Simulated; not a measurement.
**CH8O2SSi: geometry relaxation (part 1 of 2)**

The run: geometry relaxation of CH8O2SSi. Method and program: RKS PBE0/def2-SVP.

The input holds or restrains some coordinates. It belongs to a series of runs on one base structure; here: pulled along the bonds that form and break, towards end B. Figures and captions count atoms from 1; the log counts them from 0 in places.

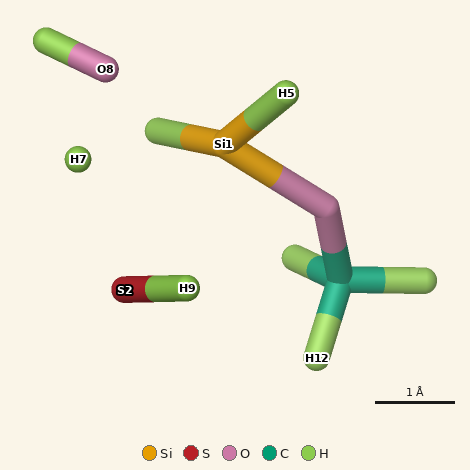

Figure 1. The starting structure (stick view, seen at a tilt; atoms are numbered from 1 in the order of the input). Bond lengths as drawn: C–H 1.09 Å, C–O 1.40 Å, H–O 0.96 Å, H–S 1.32 Å, H–Si 1.45 to 1.46 Å and O–Si 1.63 Å.

Summary:

```tsv
quantity	value
outcome	converged under the restraints of the input
total energy	−23953.1912 eV
mean-field energy	−23953.1912 eV
largest force (length of the vector) at the end, held atoms and coordinates included	1.479 eV/Å
hardware	2 threads of Arm Neoverse V1, 24 GiB of memory available, shared host
wall time	63 s (CPU time 2 min)
peak memory	0.27 GiB
```

The input:
```yaml
crystal:
  periodic: [false, false, false]
  atoms:
    - { symbol: Si, position_ang: [-0.2238, 0.6793, 0.0363] }
    - { symbol: S, position_ang: [1.7754, -0.3466, -1.112] }
    - { symbol: O, position_ang: [-1.2452, -0.5887, 0.0836] }
    - { symbol: C, position_ang: [-1.2727, -1.7596, 0.8432] }
    - { symbol: H, position_ang: [-1.0102, 1.3093, -1.0008] }
    - { symbol: H, position_ang: [0.2931, 0.7745, 1.3994] }
    - { symbol: H, position_ang: [1.803, 1.4364, -0.9385] }
    - { symbol: O, position_ang: [1.0134, 2.2808, -0.407] }
    - { symbol: H, position_ang: [1.2146, -0.2854, -2.3099] }
    - { symbol: H, position_ang: [-0.9768, -1.5649, 1.8771] }
    - { symbol: H, position_ang: [-2.29, -2.1531, 0.8269] }
    - { symbol: H, position_ang: [-0.5912, -2.4993, 0.4164] }
    - { symbol: H, position_ang: [1.5103, 2.7173, 0.2854] }
basis:
  gaussian: { orbitals: def2-SVP }
hamiltonian:
  xc: pbe0
relax:
  f_tol: 0.15
  max_steps: 25
  restrain:
    - { distance: [0, 7], at: 1.77, k: 30.0 }
    - { distance: [6, 1], at: 1.36, k: 30.0 }
    - { distance: [0, 1], at: 3.46, k: 30.0 }
    - { distance: [6, 7], at: 2.27, k: 30.0 }
output:
  orbitals: {}
```

Run as:
```bash
dft run input.yaml --threads 2 --pin off --max-ram 3072MiB --backend cpu --events-out ev --progress --plain --runs-dir out
```

Output:
```
The last accepted step is kept in [file] (removed where the run ends without a failure and the disk answers)
Engine: dft, aarch64-unknown-linux-gnu
Functional definition: PBE0
  parameter a = 0.25
  parameter kappa = 0.804
  parameter beta = 0.06672455060314922
  exchange = (1 - a)*pbe_x(kappa = kappa, mu = beta*pi^2/3) + a*exact_x
  correlation = pbe_c(beta = beta)
1229 factors; integrals over basis functions are off by at most 5.1e-4 eV
mean field evaluation 1: about -23944.9303 eV, gradient 6.0e1 eV
mean field evaluation 2: about -23932.0945 eV, gradient 1.0e2 eV
mean field evaluation 4: about -23951.6384 eV, gradient 3.8e0 eV
mean field evaluation 8: about -23951.6853 eV, gradient 8.0e-2 eV
mean field evaluation 16: about -23951.6853 eV, gradient 2.0e-5 eV
mean field -23951.68531717 eV, -880.2082003705 hartree, gradient 2.0e-5 eV, S^2 0.000000; 0 other end points of the search recorded, 0 dependent functions left out
the calculation of the forces begins
reference -23951.68534441 eV, -880.2082013717 hartree; 30, 30 occupied and 88, 88 virtual orbitals, 1229 factors
relax step   1: F+E_penalty+E_count = -23951.68531717 eV  Δ(F+E_penalty+E_count) = +0.000e0 eV  max|allowed force component| = 1.885e0 eV/Å  E_restraint = 32.24502073 eV  max|allowed force component, restraints' pulls added| = 3.154e1 eV/Å  Δτ_max = 0.0000 Å  (27 SCF iters, accepted)
  distance Si 0 - O 7 = 2.0717 Å
  distance H 6 - S 1 = 1.7916 Å
  distance Si 0 - S 1 = 2.5235 Å
  distance H 6 - O 7 = 1.2724 Å
these checks for a lower state are left out or cut short: starts, cluster_reference, orbital_swaps, neighbouring_geometries, increment
1229 factors; integrals over basis functions are off by at most 4.0e-4 eV
mean field -23951.00763618 eV, -880.1832960535 hartree, gradient 1.6e-5 eV, S^2 0.000000; 0 other end points of the search recorded, 0 dependent functions left out
[... from here on the field's lines of each further geometry are left out, up to the last ...]
relax step   2: F+E_penalty+E_count = -23951.00763618 eV  Δ(F+E_penalty+E_count) = +6.777e-1 eV  max|allowed force component| = 2.440e0 eV/Å  E_restraint = 15.07057397 eV  max|allowed force component, restraints' pulls added| = 2.281e1 eV/Å  Δτ_max = 0.1949 Å  (35 SCF iters, accepted)
relax step   3: F+E_penalty+E_count = -23951.06677333 eV  Δ(F+E_penalty+E_count) = -5.914e-2 eV  max|allowed force component| = 2.432e0 eV/Å  E_restraint = 4.95875306 eV  max|allowed force component, restraints' pulls added| = 1.176e1 eV/Å  Δτ_max = 0.1949 Å  (34 SCF iters, accepted)
relax step   4: F+E_penalty+E_count = -23951.30130365 eV  Δ(F+E_penalty+E_count) = -2.345e-1 eV  max|allowed force component| = 1.794e0 eV/Å  E_restraint = 0.24378645 eV  max|allowed force component, restraints' pulls added| = 2.352e0 eV/Å  Δτ_max = 0.1946 Å  (31 SCF iters, accepted)
relax step   5: F+E_penalty+E_count = -23951.75772777 eV  Δ(F+E_penalty+E_count) = -4.564e-1 eV  max|allowed force component| = 7.069e-1 eV/Å  E_restraint = 0.01494516 eV  max|allowed force component, restraints' pulls added| = 5.867e-1 eV/Å  Δτ_max = 0.1947 Å  (31 SCF iters, accepted)
relax step   6: F+E_penalty+E_count = -23952.06438581 eV  Δ(F+E_penalty+E_count) = -3.067e-1 eV  max|allowed force component| = 7.539e-1 eV/Å  E_restraint = 0.01223640 eV  max|allowed force component, restraints' pulls added| = 5.471e-1 eV/Å  Δτ_max = 0.1999 Å  (29 SCF iters, accepted)
relax step   7: F+E_penalty+E_count = -23952.33094223 eV  Δ(F+E_penalty+E_count) = -2.666e-1 eV  max|allowed force component| = 1.161e0 eV/Å  E_restraint = 0.01923648 eV  max|allowed force component, restraints' pulls added| = 5.928e-1 eV/Å  Δτ_max = 0.1950 Å  (30 SCF iters, accepted)
relax step   8: F+E_penalty+E_count = -23952.63673028 eV  Δ(F+E_penalty+E_count) = -3.058e-1 eV  max|allowed force component| = 1.105e0 eV/Å  E_restraint = 0.02130154 eV  max|allowed force component, restraints' pulls added| = 5.142e-1 eV/Å  Δτ_max = 0.1955 Å  (28 SCF iters, accepted)
relax step   9: F+E_penalty+E_count = -23952.90324745 eV  Δ(F+E_penalty+E_count) = -2.665e-1 eV  max|allowed force component| = 1.656e0 eV/Å  E_restraint = 0.04221108 eV  max|allowed force component, restraints' pulls added| = 5.280e-1 eV/Å  Δτ_max = 0.1999 Å  (29 SCF iters, accepted)
relax step  10: F+E_penalty+E_count = -23952.97317264 eV  Δ(F+E_penalty+E_count) = -6.993e-2 eV  max|allowed force component| = 1.530e0 eV/Å  E_restraint = 0.03928597 eV  max|allowed force component, restraints' pulls added| = 1.530e0 eV/Å  Δτ_max = 0.1957 Å  (29 SCF iters, accepted)
relax step  11: F+E_penalty+E_count = -23953.05577368 eV  Δ(F+E_penalty+E_count) = -8.260e-2 eV  max|allowed force component| = 1.128e0 eV/Å  E_restraint = 0.04242512 eV  max|allowed force component, restraints' pulls added| = 8.700e-1 eV/Å  Δτ_max = 0.2000 Å  (28 SCF iters, accepted)
relax step  12: F+E_penalty+E_count = -23953.12371997 eV  Δ(F+E_penalty+E_count) = -6.795e-2 eV  max|allowed force component| = 1.464e0 eV/Å  E_restraint = 0.04585495 eV  max|allowed force component, restraints' pulls added| = 6.135e-1 eV/Å  Δτ_max = 0.1956 Å  (29 SCF iters, accepted)
relax step  13: F+E_penalty+E_count = -23953.15112879 eV  Δ(F+E_penalty+E_count) = -2.741e-2 eV  max|allowed force component| = 1.334e0 eV/Å  E_restraint = 0.04344635 eV  max|allowed force component, restraints' pulls added| = 4.296e-1 eV/Å  Δτ_max = 0.1945 Å  (28 SCF iters, accepted)
relax step  14: F+E_penalty+E_count = -23953.17373702 eV  Δ(F+E_penalty+E_count) = -2.261e-2 eV  max|allowed force component| = 1.462e0 eV/Å  E_restraint = 0.04793540 eV  max|allowed force component, restraints' pulls added| = 2.589e-1 eV/Å  Δτ_max = 0.2000 Å  (29 SCF iters, accepted)
relax step  15: F+E_penalty+E_count = -23953.15980807 eV  Δ(F+E_penalty+E_count) = +1.393e-2 eV  max|allowed force component| = 1.357e0 eV/Å  E_restraint = 0.04716043 eV  max|allowed force component, restraints' pulls added| = 4.976e-1 eV/Å  Δτ_max = 0.1118 Å  (29 SCF iters, rejected (line search))
the calculation of the forces begins
reference -23953.19122293 eV, -880.2635413864 hartree; 30, 30 occupied and 88, 88 virtual orbitals, 1229 factors
relax step  16: F+E_penalty+E_count = -23953.19119549 eV  Δ(F+E_penalty+E_count) = -1.746e-2 eV  max|allowed force component| = 1.273e0 eV/Å  E_restraint = 0.05183048 eV  max|allowed force component, restraints' pulls added| = 1.075e-1 eV/Å  Δτ_max = 0.0541 Å  (28 SCF iters, accepted)
  distance Si 0 - O 7 = 1.7185 Å
  distance H 6 - S 1 = 1.3544 Å
  distance Si 0 - S 1 = 3.4876 Å
  distance H 6 - O 7 = 2.2722 Å
1229 factors; integrals over basis functions are off by at most 1.2e-3 eV
mean field evaluation 128: about -23953.0323 eV, gradient 7.8e0 eV
```

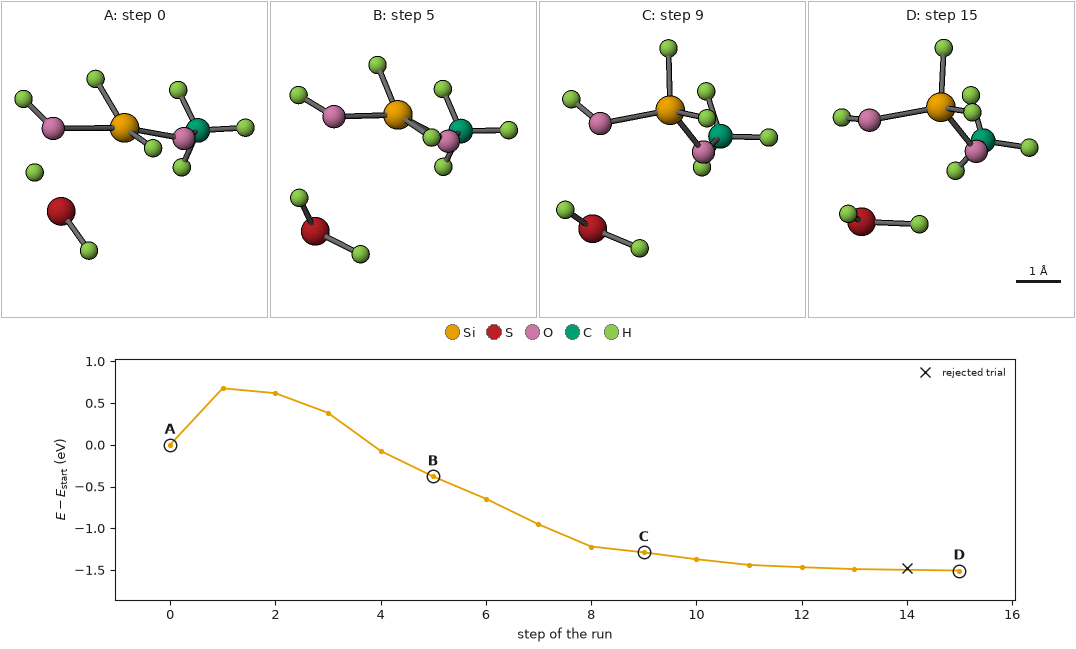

Figure 2. Frames of the restrained relaxation (ball-and-stick view, seen at a tilt) above the curves, on which the letters mark them (the first geometry is step 0 here and step 1 in the log).

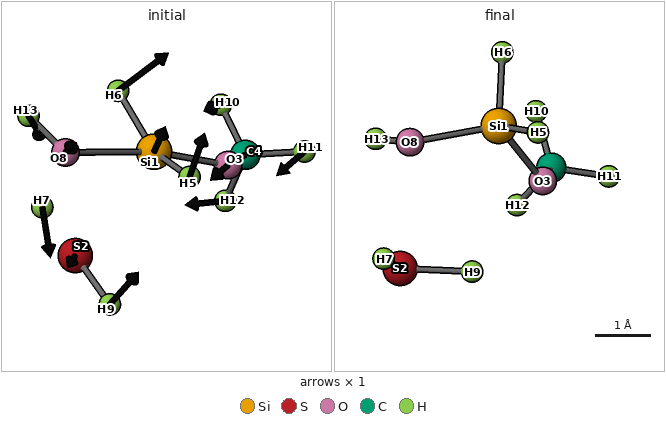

Figure 3. Before (left) and after (right) the restrained relaxation, at one scale (ball-and-stick view, seen at a tilt). The black arrows give the displacements, at true length. The energy falls by 1.506 eV in 15 geometry steps. The largest force component goes from 1.9 to 1.3 eV/Å. The line search rejected the trial step at point 14 (counted from 0) and went back. The largest move after the best rigid fit is that of H6, 1.27 Å. By element the largest moves are H 1.27 Å, Si 0.68 Å, C 0.60 Å, O 0.52 Å, S 0.34 Å. Among the contacts that change: S2–H7 1.792 → 1.354 Å, Si1–O8 2.072 → 1.718 Å, Si1–O3 1.629 → 1.664 Å, Si1–H6 1.461 → 1.495 Å. New bonds form: S2–H7 (1.79 → 1.35 Å). Among the angles that change: O3–Si1–O8 169.2° → 121.9°, H5–Si1–H6 146.4° → 114.9°, H6–Si1–O8 86.4° → 108.4°. (Atoms are counted from 1 in the order of the input.)

```
mean field -23953.19119549 eV, -880.2635403781 hartree, gradient 1.1e-5 eV, S^2 0.000000; 1 other end points of the search recorded, 0 dependent functions left out
the calculation of the forces begins
reference -23953.19122293 eV, -880.2635413864 hartree; 30, 30 occupied and 88, 88 virtual orbitals, 1229 factors
Total energy: -23953.19122293 eV, -880.2635413864 hartree
Atom 0 at    -0.650695     1.185054     0.194603 Å, force     0.643142     1.125349     0.033331 eV/Å
Atom 1 at     2.048264    -0.558856    -1.161037 Å, force     0.639432    -0.254178    -0.380245 eV/Å
Atom 2 at    -0.911710    -0.389351    -0.277855 Å, force     0.034437     0.043972     0.037977 eV/Å
Atom 3 at    -0.810403    -1.501717     0.571888 Å, force    -0.023117    -0.071762     0.053415 eV/Å
Atom 4 at    -1.587088     1.997374    -0.613792 Å, force    -0.007543     0.003294     0.010159 eV/Å
Atom 5 at    -0.918928     1.192980     1.665782 Å, force     0.014032     0.008353    -0.003211 eV/Å
Atom 6 at     1.991830     0.723497    -1.593164 Å, force     0.033643    -0.193926     0.004083 eV/Å
Atom 7 at     0.845762     1.981384    -0.087451 Å, force    -1.272587    -0.685728     0.310326 eV/Å
Atom 8 at     0.762027    -0.773447    -1.506000 Å, force     0.004358     0.018582     0.013360 eV/Å
Atom 9 at    -0.754633    -1.209912     1.637154 Å, force    -0.017783    -0.013511    -0.033086 eV/Å
Atom 10 at    -1.693821    -2.146727     0.438081 Å, force     0.025626     0.019815    -0.016965 eV/Å
Atom 11 at     0.091918    -2.092745     0.337954 Å, force     0.004091     0.010028     0.003099 eV/Å
Atom 12 at     1.587377     1.592465     0.393937 Å, force    -0.077732    -0.010288    -0.032242 eV/Å
Dipole moment:    -0.099730    -0.172953     0.285360 e Å
```

Trajectory as extended XYZ (Å, eV, eV/Å), 16 frames, from step=1 to step=16:
```
13
Properties=species:S:1:pos:R:3:forces:R:3 step=1 energy=-23951.68532
Si   -0.2238    0.6793    0.0363    1.8846  -0.0126  -1.4261
S     1.7754   -0.3466   -1.1120   -0.2951   0.7126   1.1107
O    -1.2452   -0.5887    0.0836   -0.9649  -1.1962   0.2778
C    -1.2727   -1.7596    0.8432    0.1687   0.6522  -0.3602
H    -1.0102    1.3093   -1.0008   -0.3532   0.7039  -0.2903
H     0.2931    0.7745    1.3994   -0.0362   0.2210   0.6778
H     1.8030    1.4364   -0.9385   -1.8001   1.2112   1.1968
O     1.0134    2.2808   -0.4070    1.4562  -1.7332  -1.4186
H     1.2146   -0.2854   -2.3099   -0.3707  -0.0056  -0.6929
H    -0.9768   -1.5649    1.8771    0.1002  -0.0640   0.4775
H    -2.2900   -2.1531    0.8269   -0.2765  -0.2320   0.0780
H    -0.5912   -2.4993    0.4164    0.2097  -0.3644  -0.0725
H     1.5103    2.7173    0.2854    0.2774   0.1072   0.4422
13
Properties=species:S:1:pos:R:3:forces:R:3 step=2 energy=-23951.00764
Si   -0.3213    0.7870    0.0982    2.4401   0.3085  -0.8907
S     1.9330   -0.3418   -1.1866   -0.3198   1.8324   0.6537
O    -1.2498   -0.5847    0.0853   -0.2526  -0.2740   0.0574
C    -1.2699   -1.7558    0.8418    0.0738   0.4800  -0.1317
H    -1.0228    1.3251   -1.0100   -0.8771   0.7672  -0.7895
H     0.2918    0.7810    1.4134   -0.2001   0.0293   1.0100
H     1.8754    1.2664   -1.0004   -0.8692  -1.1868   0.1987
O     0.9005    2.3106   -0.3421    0.1892  -1.2546  -0.3598
H     1.2116   -0.2857   -2.3155   -0.0862   0.0226  -0.2919
H    -0.9763   -1.5655    1.8809    0.0965  -0.0684   0.3402
H    -2.2906   -2.1549    0.8273   -0.1222  -0.1564   0.0597
H    -0.5890   -2.5015    0.4160    0.1547  -0.2167  -0.0740
H     1.5073    2.7198    0.2918   -0.2272  -0.2830   0.2179
13
Properties=species:S:1:pos:R:3:forces:R:3 step=3 energy=-23951.06677
Si   -0.3859    0.8834    0.1487    2.4321   0.3754  -0.7114
S     2.0447   -0.3381   -1.2450   -0.2961   1.5725   0.0902
O    -1.2433   -0.5761    0.0852    0.1725   0.4449   0.0339
C    -1.2684   -1.7503    0.8407    0.1233   0.4825  -0.0882
H    -1.0351    1.3339   -1.0214   -1.1005   0.7052  -0.9596
H     0.2886    0.7802    1.4279   -0.2563  -0.1139   1.1712
H     1.9664    1.1087   -1.0702   -0.1739  -1.5676  -0.1991
O     0.7741    2.3554   -0.2689   -0.3266  -0.9670   0.4856
H     1.2127   -0.2851   -2.3164    0.1695  -0.0092   0.0949
H    -0.9753   -1.5662    1.8838    0.0875  -0.0694   0.2593
H    -2.2909   -2.1555    0.8276   -0.0285  -0.0660   0.0347
H    -0.5881   -2.5024    0.4155    0.0865  -0.1021  -0.0457
H     1.5005    2.7122    0.2926   -0.8894  -0.6854  -0.1658
```
